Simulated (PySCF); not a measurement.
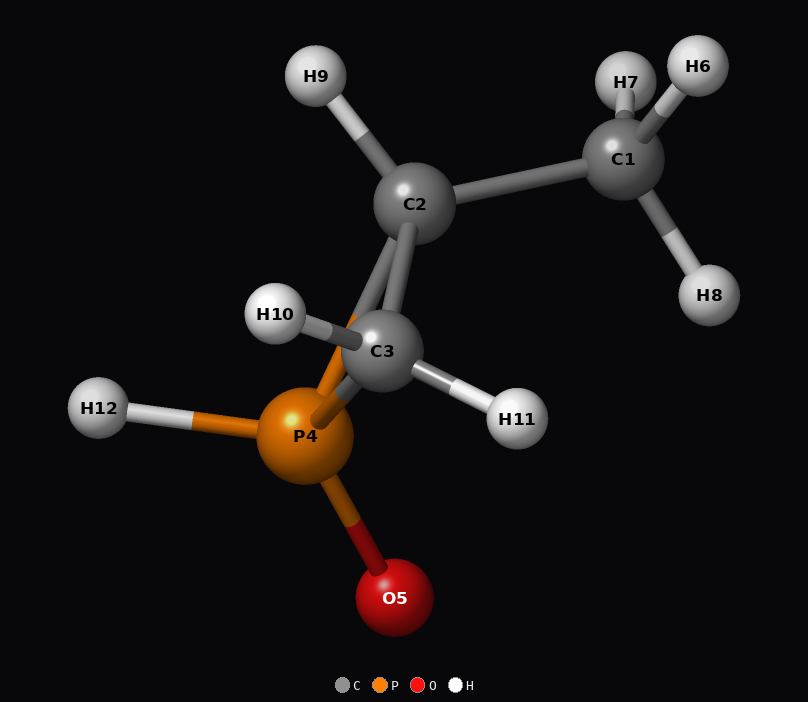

The geometry was computed by an optimisation with PBE0-D3(BJ)/def2-SVP. No frequency run is at hand to confirm it as a minimum. Method: B3LYP/pcJ-1 indirect spin-spin coupling, non-relativistic, gas phase (PySCF 2.14.0). Isotopes: 13C, 1H, 17O, 31P.

Give the spin–spin coupling constants of these pairs, with the number of bonds between them: C2/P4, C3/P4, P4/O5, C1/P4, P4/H11, P4/H9, P4/H10, P4/H8, P4/H7.

```
   pair  bonds apart  J (Hz)
 C2, P4            1     8.0
 C3, P4            1    −1.0
 P4, O5            1   293.8
 C1, P4            2    −6.1
P4, H11            2   −12.1
 P4, H9            2    −2.1
P4, H10            2    −7.2
 P4, H8            3    12.0
 P4, H7            3     6.5
```

The B3LYP/pcJ-1 indirect spin-spin coupling run behind this (12 atoms in its input) took 39 s of wall time on one thread of Arm Neoverse N1, with a peak memory of 0.92 GiB. The host was shared, so the time is rough.
